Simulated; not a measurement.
## Ir: molecular dynamics (part 1 of 3)

System: Ir (slab, 25 atoms in the cell).
Method: DFT PBEsol, scalar-relativistic, plane waves, PAW, PAW set soft_1, no spin polarisation.

The input holds or restrains some coordinates. It belongs to a series of runs on one base structure; here: dynamics from the start. Figures and captions count atoms from 1; the log counts them from 0 in places.

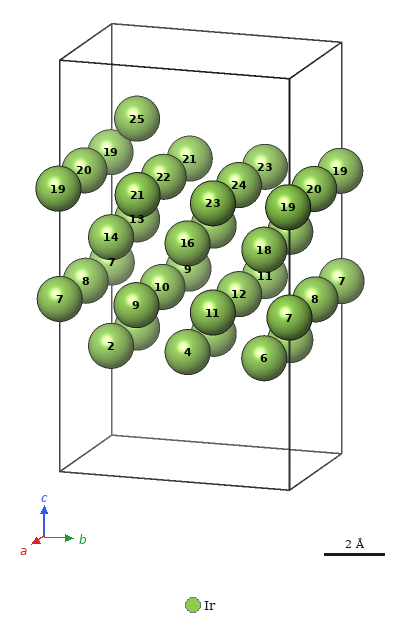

Figure 1. The starting structure (spheres-only view of the cell of the calculation, with the vacuum cut short, seen slightly off an axis; atoms are numbered from 1 in the order of the input). An atom can appear more than once, as a periodic image.

## Summary

| quantity | value |
| --- | --- |
| outcome | finished |
| mean temperature over the second half | 327 K |
| trajectory | 220 steps, 660 fs |
| ensemble | nvt_langevin |
| temperature in the input | 300.0 K |
| time step | 3 fs |
| electrons treated | 425 |
| potential energy (free energy of the electrons) (last step) | −294993.2729 eV |
| Fermi energy (last step) | 9.369 eV |
| largest force (length of the vector) (last step), held atoms and coordinates included | 1.956 eV/Å |
| hardware | 4 threads of Intel Xeon @ 2.90GHz (Ice Lake), 16 GiB of memory available, shared host |
| wall time | 27 min (CPU time 1.7 h) |
| peak memory | 3.5 GiB |

The program warns: the PAW datasets were made with another functional. The input asks for low accuracy. Spin–orbit coupling is left out, which matters for Ir. The k-point mesh is coarse for a cell of this size, so the results may not be converged.

## The input
```yaml
accuracy: low
crystal:
  lattice:
    - [5.43058, 0.0, 0.0]
    - [0.0, 8.14587, 0.0]
    - [0.0, 0.0, 16.76]
  atoms:
    - { symbol: Ir, position: [0.25, 0.1666667, 0.0596659] }
    - { symbol: Ir, position: [0.75, 0.1666667, 0.0596659] }
    - { symbol: Ir, position: [0.25, 0.5, 0.0596659] }
    - { symbol: Ir, position: [0.75, 0.5, 0.0596659] }
    - { symbol: Ir, position: [0.25, 0.8333333, 0.0596659] }
    - { symbol: Ir, position: [0.75, 0.8333333, 0.0596659] }
    - { symbol: Ir, position: [-0.00017948, -0.00019349, 0.16878977] }
    - { symbol: Ir, position: [0.50017889, -0.00019113, 0.16877257] }
    - { symbol: Ir, position: [-0.00018679, 0.33355079, 0.16878271] }
    - { symbol: Ir, position: [0.50018514, 0.33354904, 0.16876555] }
    - { symbol: Ir, position: [0.00193651, 0.66668151, 0.16656042] }
    - { symbol: Ir, position: [0.49828645, 0.6666819, 0.16654591] }
    - { symbol: Ir, position: [0.25015044, 0.16673333, 0.28296052] }
    - { symbol: Ir, position: [0.75000103, 0.16671938, 0.28370129] }
    - { symbol: Ir, position: [0.25019164, 0.50002604, 0.28293035] }
    - { symbol: Ir, position: [0.74996966, 0.49958644, 0.28367729] }
    - { symbol: Ir, position: [0.25019064, 0.8333651, 0.28294384] }
    - { symbol: Ir, position: [0.7499684, 0.83379439, 0.28367692] }
    - { symbol: Ir, position: [2.103e-05, -0.00573037, 0.39598636] }
    - { symbol: Ir, position: [0.50030659, -0.00582983, 0.39617812] }
    - { symbol: Ir, position: [-2.916e-05, 0.33921295, 0.39605165] }
    - { symbol: Ir, position: [0.50030815, 0.33929938, 0.39625406] }
    - { symbol: Ir, position: [-0.00066459, 0.66666092, 0.39162484] }
    - { symbol: Ir, position: [0.50099265, 0.66665397, 0.39174999] }
    - { symbol: Ir, position: [0.24988383, 0.16660793, 0.49062097] }
basis:
  ecutwfc: 420.0
kpoints:
  mp_grid: { grid: [2, 2, 1] }
hamiltonian:
  xc: pbesol
  pseudopotentials: { kind: paw, paw: { folder: soft_1 } }
scf:
  occupations: { method: fermi_dirac, width: 0.1 }
  lower_state_search: "off"
md:
  timestep: 3
  n_steps: 220
  ensemble: nvt_langevin
  temperature: 300.0
  initial_velocities: maxwell_boltzmann
  seed: 579218
  friction: 0.02
  constraints: [{ sites: [0, 1, 2, 3, 4, 5] }]
```

Command:
```bash
dft run input.yaml --threads 4 --pin off --max-ram 10240MiB --backend cpu --events-out ev --progress --plain --runs-dir out
```

## What the program printed
```
Warning: md: disabling space-group detection — thermal motion breaks the input geometry's symmetry, so no spatial operation reduces the k-mesh or symmetrises the density; time reversal is kept, so that k and −k are solved as one point where they differ and the mesh holds both, and exact exchange and, on two spinor components, a DFT+U term hold to it where the run has them: on two components no moment then forms, and a state that bears one, which a typed moment (crystal.atoms[].spin; refused beside efield: under a hybrid functional) reaches, can lie lower, under hf by electronvolts; crystal.symmetry.detect: false (a key that needs symmetry detection or time reversal refuses this as the deck is read) with time_reversal: false beside it drops time reversal too
Warning: [file] the record states the generating functional pbe (its physics header spells it `PBE`), which answers neither for hamiltonian.xc's functional nor for the pbesol family's — results may be inconsistent (PPs are generated against a specific XC)
Engine: dft, x86_64-unknown-linux-gnu
Pseudopotentials: kind: paw
Pseudopotential: Ir, paw, valence charge 17, recommended cutoff 420 eV (normal), [file]
Functional definition: PBEsol
  exchange = pbesol_x
  correlation = pbesol_c
Crystal: 25 atoms, lattice volume = 741.409 Å³
Basis set: ecut = 420 eV, 14497 PW (Γ), exchange–correlation on 80×120×240 points (8 copies of the dense FFT grid, shifted against one another)
Bands: 255, of which v1, the nominal top of the filled ones, is band 213 counted from 1 (212 counted from 0)
Symmetry: 1 space group operations
k-points: 4
Non-local potential: Ir, projectors of the file, l = 0: 3, l = 1: 2, l = 2: 2, l = 3: 1
PAW form: soft (Blöchl's): semilocal exchange-correlation on the pseudo side does not see the compensation charge
PAW frozen core: Ir, regenerated for the run's functional, and the local potential with it (the file was generated under x = pbe(κ = 0.804, μ = 0.2195149727645171), c = pbe(β = 0.06672455060314922))
PAW one-centre angular grid: Ir, 590 points (default); XC on 64 Gauss nodes
Initial density: superposition of atomic densities (neutral atoms: chi_scale 0, normalization atom)
Initial wavefunctions: pseudopotential atomic-orbital guess
Functional: x = pbesol(κ = 0.804, μ = 0.12345679012345678), c = pbesol(β = 0.046)
SCF iter   1: F=—  HF=-294998.442062 eV  |F-HF|=—  |Δ(HF+E_count)|=         —  Δρ=3.62e-2  dr2=1.88e1  ethr=3.10e-3  ⟨swp⟩=7.2  Hψ=4201  notcnv=0  defer=17
preconditioner: auto → LDOS  [metal: Δε(μ)=0.006 eV  Ē_g=6.303 eV  σ=0.100 eV  W_gap=0.02  n_scr=194 (ndim 8)  ℏωp=20.5 eV  f_vac=0.438  D(μ)=34.02/eV (n_scr^D=316)  β→1.0]
SCF iter   2: F=—  HF=-294998.574796 eV  |F-HF|=—  |Δ(HF+E_count)|=   1.33e-1  Δρ=3.44e-2  dr2=1.96e1  ethr=3.10e-3  ⟨swp⟩=3.0  Hψ=2553  notcnv=0  defer=39
SCF iter   3: F=—  HF=-294994.121160 eV  |F-HF|=—  |Δ(HF+E_count)|=    4.45e0  Δρ=4.22e-3  dr2=2.83e-1  ethr=3.10e-3  ⟨swp⟩=2.8  Hψ=1658  notcnv=0  defer=42
SCF iter   4: F=—  HF=-294994.048472 eV  |F-HF|=—  |Δ(HF+E_count)|=   7.27e-2  Δρ=2.20e-3  dr2=6.04e-2  ethr=6.67e-5  ⟨swp⟩=3.0  Hψ=2336  notcnv=0  defer=35
SCF iter   5: F=—  HF=-294994.040684 eV  |F-HF|=—  |Δ(HF+E_count)|=   7.79e-3  Δρ=8.12e-4  dr2=1.25e-2  ethr=1.42e-5  ⟨swp⟩=2.0  Hψ=1487  notcnv=0  defer=35
SCF iter   6: F=—  HF=-294994.040592 eV  |F-HF|=—  |Δ(HF+E_count)|=   9.23e-5  Δρ=3.54e-4  dr2=1.88e-3  ethr=2.93e-6  ⟨swp⟩=3.0  Hψ=1756  notcnv=0  defer=35
SCF iter   7: F=—  HF=-294994.040670 eV  |F-HF|=—  |Δ(HF+E_count)|=   7.89e-5  Δρ=1.07e-4  dr2=2.10e-4  ethr=4.43e-7  ⟨swp⟩=2.0  Hψ=1472  notcnv=0  defer=35
SCF iter   8: F=—  HF=-294994.040659 eV  |F-HF|=—  |Δ(HF+E_count)|=   1.12e-5  Δρ=6.24e-5  dr2=5.99e-5  ethr=4.95e-8  ⟨swp⟩=3.0  Hψ=1913  notcnv=0  defer=35
SCF iter   9: F=—  HF=-294994.040736 eV  |F-HF|=—  |Δ(HF+E_count)|=   7.66e-5  Δρ=2.82e-5  dr2=1.16e-5  ethr=1.41e-8  ⟨swp⟩=2.0  Hψ=1444  notcnv=0  defer=35
SCF iter  10: F=—  HF=-294994.039956 eV  |F-HF|=—  |Δ(HF+E_count)|=   7.80e-4  Δρ=1.23e-5  dr2=2.29e-6  ethr=2.73e-9  ⟨swp⟩=2.2  Hψ=1474  notcnv=0  defer=35
SCF iter  11: F=—  HF=-294994.039956 eV  |F-HF|=—  |Δ(HF+E_count)|=   9.19e-8  Δρ=6.22e-6  dr2=4.83e-7  ethr=5.38e-10  ⟨swp⟩=2.0  Hψ=1458  notcnv=0  defer=35
SCF iter  12: F=—  HF=-294994.039956 eV  |F-HF|=—  |Δ(HF+E_count)|=   5.93e-8  Δρ=2.39e-6  dr2=6.38e-8  ethr=1.14e-10  ⟨swp⟩=2.2  Hψ=1534  notcnv=0  defer=35
SCF iter  13: F=-294994.039956 eV  HF=-294994.039956 eV  |F-HF|=8.15e-10  |Δ(HF+E_count)|=   1.51e-8  Δρ=8.78e-7  dr2=6.89e-9  ethr=5.88e-12  ⟨swp⟩=5.0  Hψ=3676  notcnv=0
SCF 1 converged in 13 iterations: F = -294994.039956 eV  dr2 = 6.89e-9
  greatest PAW one-centre occupation: 1.000 electrons in one spin orbital (limit 2), on the Ir atom at site 9 (counted from 0), in its partial waves of l = 0
md step     0: t =     0.00 fs  T =   300.0 K  F+E_penalty+E_count = -294994.03995574 eV  E_kin = 0.736782 eV  (13 SCF iters)
Initial density: handed on by an earlier stage of this run
Initial wavefunctions: those handed on with the density
iter 1 solved again at ethr=1.03e-6 eV; its pass at ethr=3.10e-3 eV (dr2=4.37e-3 eV) is discarded
SCF iter   1: F=—  HF=-294994.035560 eV  |F-HF|=—  |Δ(HF+E_count)|=         —  Δρ=6.82e-4  dr2=3.05e-3  ethr=1.03e-6  ⟨swp⟩=3.0  Hψ=5465  notcnv=0
preconditioner: auto → LDOS  [metal: Δε(μ)=0.003 eV  Ē_g=6.040 eV  σ=0.100 eV  W_gap=0.01  n_scr=194 (ndim 8)  ℏωp=20.5 eV  f_vac=0.443  D(μ)=35.90/eV (n_scr^D=316)  β→1.0]
SCF iter   2: F=—  HF=-294994.035560 eV  |F-HF|=—  |Δ(HF+E_count)|=   3.64e-7  Δρ=3.38e-4  dr2=1.72e-3  ethr=7.19e-7  ⟨swp⟩=2.0  Hψ=1481  notcnv=0
SCF iter   3: F=—  HF=-294994.035140 eV  |F-HF|=—  |Δ(HF+E_count)|=   4.21e-4  Δρ=1.21e-4  dr2=2.38e-4  ethr=4.05e-7  ⟨swp⟩=3.8  Hψ=2340  notcnv=0
SCF iter   4: F=—  HF=-294994.035121 eV  |F-HF|=—  |Δ(HF+E_count)|=   1.89e-5  Δρ=3.59e-5  dr2=1.78e-5  ethr=5.61e-8  ⟨swp⟩=2.0  Hψ=1473  notcnv=0
SCF iter   5: F=—  HF=-294994.034370 eV  |F-HF|=—  |Δ(HF+E_count)|=   7.51e-4  Δρ=1.18e-5  dr2=2.31e-6  ethr=4.19e-9  ⟨swp⟩=2.0  Hψ=1495  notcnv=0
SCF iter   6: F=—  HF=-294994.034370 eV  |F-HF|=—  |Δ(HF+E_count)|=   1.83e-8  Δρ=4.87e-6  dr2=2.40e-7  ethr=5.44e-10  ⟨swp⟩=2.0  Hψ=1508  notcnv=0
SCF iter   7: F=—  HF=-294994.034370 eV  |F-HF|=—  |Δ(HF+E_count)|=   7.26e-8  Δρ=1.62e-6  dr2=2.76e-8  ethr=5.64e-11  ⟨swp⟩=3.0  Hψ=1741  notcnv=0
SCF iter   8: F=-294994.034370 eV  HF=-294994.034370 eV  |F-HF|=2.91e-9  |Δ(HF+E_count)|=   7.68e-9  Δρ=5.34e-7  dr2=4.10e-9  ethr=5.88e-12  ⟨swp⟩=5.0  Hψ=3191  notcnv=0
SCF 2 converged in 8 iterations: F = -294994.034370 eV  dr2 = 4.10e-9
md step     1: t =     3.00 fs  T =   349.1 K  F+E_penalty+E_count = -294994.03437041 eV  E_kin = 0.857407 eV  (8 SCF iters)
[... from here on the SCF iterations and repeated set-up lines of each step are left out, up to the last step ...]
md step     2: t =     6.00 fs  T =   328.2 K  F+E_penalty+E_count = -294994.01786856 eV  E_kin = 0.806133 eV  (8 SCF iters)
md step     3: t =     9.00 fs  T =   340.5 K  F+E_penalty+E_count = -294993.99149280 eV  E_kin = 0.836233 eV  (8 SCF iters)
md step     4: t =    12.00 fs  T =   364.7 K  F+E_penalty+E_count = -294993.95610245 eV  E_kin = 0.895673 eV  (8 SCF iters)
md step     5: t =    15.00 fs  T =   364.1 K  F+E_penalty+E_count = -294993.91335148 eV  E_kin = 0.894157 eV  (6 SCF iters)
md step     6: t =    18.00 fs  T =   324.9 K  F+E_penalty+E_count = -294993.86606877 eV  E_kin = 0.797983 eV  (6 SCF iters)
md step     7: t =    21.00 fs  T =   272.2 K  F+E_penalty+E_count = -294993.81727543 eV  E_kin = 0.668439 eV  (7 SCF iters)
md step     8: t =    24.00 fs  T =   297.6 K  F+E_penalty+E_count = -294993.76691935 eV  E_kin = 0.730974 eV  (6 SCF iters)
md step     9: t =    27.00 fs  T =   295.1 K  F+E_penalty+E_count = -294993.71311976 eV  E_kin = 0.724793 eV  (6 SCF iters)
md step    10: t =    30.00 fs  T =   285.2 K  F+E_penalty+E_count = -294993.65848374 eV  E_kin = 0.700428 eV  (8 SCF iters)
md step    11: t =    33.00 fs  T =   272.8 K  F+E_penalty+E_count = -294993.60537918 eV  E_kin = 0.669895 eV  (6 SCF iters)
md step    12: t =    36.00 fs  T =   242.2 K  F+E_penalty+E_count = -294993.55755000 eV  E_kin = 0.594735 eV  (6 SCF iters)
md step    13: t =    39.00 fs  T =   216.8 K  F+E_penalty+E_count = -294993.51754550 eV  E_kin = 0.532353 eV  (6 SCF iters)
md step    14: t =    42.00 fs  T =   186.7 K  F+E_penalty+E_count = -294993.48622363 eV  E_kin = 0.458548 eV  (7 SCF iters)
md step    15: t =    45.00 fs  T =   186.6 K  F+E_penalty+E_count = -294993.46547019 eV  E_kin = 0.458156 eV  (6 SCF iters)
md step    16: t =    48.00 fs  T =   188.3 K  F+E_penalty+E_count = -294993.45189774 eV  E_kin = 0.462521 eV  (6 SCF iters)
md step    17: t =    51.00 fs  T =   214.1 K  F+E_penalty+E_count = -294993.43720867 eV  E_kin = 0.525885 eV  (6 SCF iters)
md step    18: t =    54.00 fs  T =   231.2 K  F+E_penalty+E_count = -294993.41946077 eV  E_kin = 0.567743 eV  (7 SCF iters)
md step    19: t =    57.00 fs  T =   236.5 K  F+E_penalty+E_count = -294993.40892637 eV  E_kin = 0.580778 eV  (6 SCF iters)
md step    20: t =    60.00 fs  T =   233.7 K  F+E_penalty+E_count = -294993.40440835 eV  E_kin = 0.573984 eV  (8 SCF iters)
md step    21: t =    63.00 fs  T =   240.9 K  F+E_penalty+E_count = -294993.39667687 eV  E_kin = 0.591546 eV  (6 SCF iters)
md step    22: t =    66.00 fs  T =   216.8 K  F+E_penalty+E_count = -294993.38947265 eV  E_kin = 0.532473 eV  (6 SCF iters)
md step    23: t =    69.00 fs  T =   275.4 K  F+E_penalty+E_count = -294993.38160293 eV  E_kin = 0.676320 eV  (6 SCF iters)
md step    24: t =    72.00 fs  T =   268.3 K  F+E_penalty+E_count = -294993.36797211 eV  E_kin = 0.658933 eV  (6 SCF iters)
md step    25: t =    75.00 fs  T =   263.1 K  F+E_penalty+E_count = -294993.35170680 eV  E_kin = 0.646082 eV  (6 SCF iters)
md step    26: t =    78.00 fs  T =   256.7 K  F+E_penalty+E_count = -294993.33684464 eV  E_kin = 0.630511 eV  (6 SCF iters)
md step    27: t =    81.00 fs  T =   248.2 K  F+E_penalty+E_count = -294993.32139057 eV  E_kin = 0.609659 eV  (6 SCF iters)
md step    28: t =    84.00 fs  T =   248.8 K  F+E_penalty+E_count = -294993.30407774 eV  E_kin = 0.610932 eV  (7 SCF iters)
md step    29: t =    87.00 fs  T =   226.3 K  F+E_penalty+E_count = -294993.28926780 eV  E_kin = 0.555713 eV  (6 SCF iters)
md step    30: t =    90.00 fs  T =   246.2 K  F+E_penalty+E_count = -294993.27980957 eV  E_kin = 0.604740 eV  (8 SCF iters)
md step    31: t =    93.00 fs  T =   245.6 K  F+E_penalty+E_count = -294993.27795040 eV  E_kin = 0.603228 eV  (6 SCF iters)
md step    32: t =    96.00 fs  T =   212.6 K  F+E_penalty+E_count = -294993.28107689 eV  E_kin = 0.522105 eV  (6 SCF iters)
md step    33: t =    99.00 fs  T =   255.6 K  F+E_penalty+E_count = -294993.29175178 eV  E_kin = 0.627727 eV  (7 SCF iters)
md step    34: t =   102.00 fs  T =   278.6 K  F+E_penalty+E_count = -294993.31250916 eV  E_kin = 0.684339 eV  (6 SCF iters)
md step    35: t =   105.00 fs  T =   252.3 K  F+E_penalty+E_count = -294993.33175746 eV  E_kin = 0.619728 eV  (6 SCF iters)
md step    36: t =   108.00 fs  T =   312.8 K  F+E_penalty+E_count = -294993.34637528 eV  E_kin = 0.768310 eV  (6 SCF iters)
md step    37: t =   111.00 fs  T =   333.6 K  F+E_penalty+E_count = -294993.36089208 eV  E_kin = 0.819277 eV  (7 SCF iters)
md step    38: t =   114.00 fs  T =   263.4 K  F+E_penalty+E_count = -294993.36849458 eV  E_kin = 0.646788 eV  (6 SCF iters)
md step    39: t =   117.00 fs  T =   249.1 K  F+E_penalty+E_count = -294993.37289887 eV  E_kin = 0.611810 eV  (6 SCF iters)
md step    40: t =   120.00 fs  T =   237.3 K  F+E_penalty+E_count = -294993.38448722 eV  E_kin = 0.582856 eV  (8 SCF iters)
md step    41: t =   123.00 fs  T =   270.6 K  F+E_penalty+E_count = -294993.40244416 eV  E_kin = 0.664504 eV  (7 SCF iters)
md step    42: t =   126.00 fs  T =   223.6 K  F+E_penalty+E_count = -294993.41994136 eV  E_kin = 0.549171 eV  (6 SCF iters)
md step    43: t =   129.00 fs  T =   207.3 K  F+E_penalty+E_count = -294993.43513112 eV  E_kin = 0.509193 eV  (6 SCF iters)
md step    44: t =   132.00 fs  T =   226.6 K  F+E_penalty+E_count = -294993.44811107 eV  E_kin = 0.556442 eV  (6 SCF iters)
md step    45: t =   135.00 fs  T =   264.0 K  F+E_penalty+E_count = -294993.46104640 eV  E_kin = 0.648342 eV  (6 SCF iters)
md step    46: t =   138.00 fs  T =   262.4 K  F+E_penalty+E_count = -294993.47538677 eV  E_kin = 0.644440 eV  (6 SCF iters)
md step    47: t =   141.00 fs  T =   220.8 K  F+E_penalty+E_count = -294993.48918261 eV  E_kin = 0.542294 eV  (6 SCF iters)
md step    48: t =   144.00 fs  T =   284.3 K  F+E_penalty+E_count = -294993.50102934 eV  E_kin = 0.698174 eV  (6 SCF iters)
md step    49: t =   147.00 fs  T =   258.0 K  F+E_penalty+E_count = -294993.51028402 eV  E_kin = 0.633720 eV  (6 SCF iters)
md step    50: t =   150.00 fs  T =   238.3 K  F+E_penalty+E_count = -294993.52271469 eV  E_kin = 0.585223 eV  (8 SCF iters)
```
